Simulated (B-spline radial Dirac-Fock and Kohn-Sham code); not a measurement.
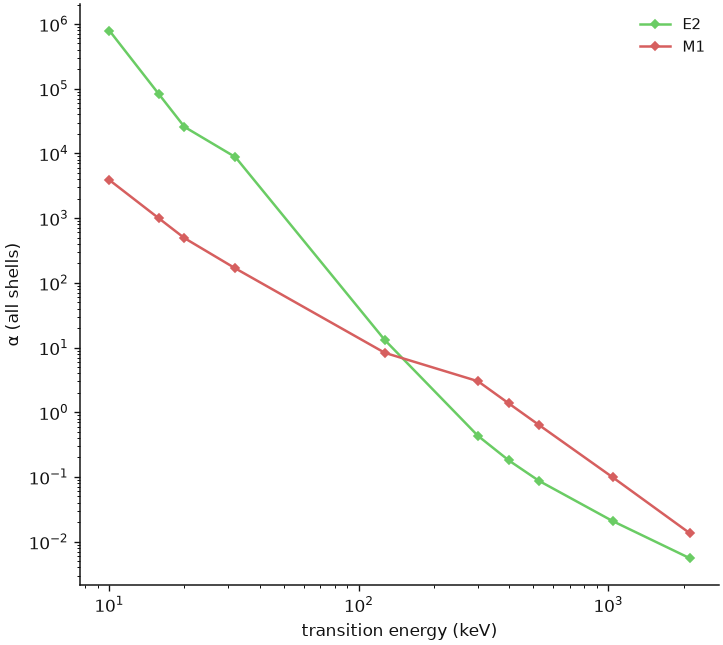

Total internal conversion coefficients against transition energy, at the marked points and joined by straight lines (also across edges). The total sums all shells and leaves out internal pair formation. System: rutherfordium (Z = 104). The calculation used a Dirac–Hartree–Slater potential of the neutral atom, no hole, surface-current nucleus (a B-spline radial code).

Q: Above what energy does an E2 transition emit more photons than conversion electrons?

A: Between 127 and 300 keV, where α drops through 1.

Q: How do the multipoles rank at 20.0 keV?

A: E2 (25700), M1 (491).
